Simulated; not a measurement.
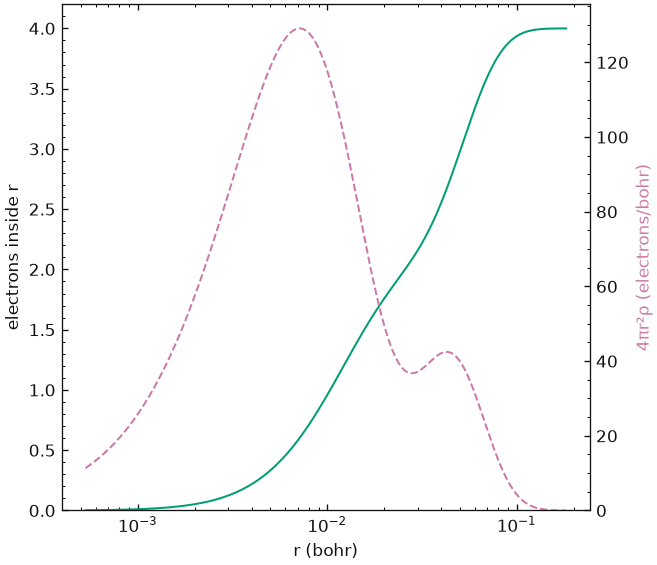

The Am⁹¹⁺ ion; electrons: [He] 2s2. Computed with the in-house radial solver: scalar-relativistic Kohn-Sham, PBE, spin-polarised, spherical densities, point nucleus.

The plot shows the number of electrons inside radius r (solid) and the radial density 4πr²ρ (dashed).

Describe it and give its main numbers.

Answer. The count levels off at 4 electrons. Half of them lie within 0.0257 bohr, 90 % within 0.0700 bohr and 99 % within 0.107 bohr. The radial density has a minimum at 0.0280 bohr, where the count stands at 2.1; this parts the shells that the density resolves.

The run behind this needed 0.08 s on one thread (processor not recorded).
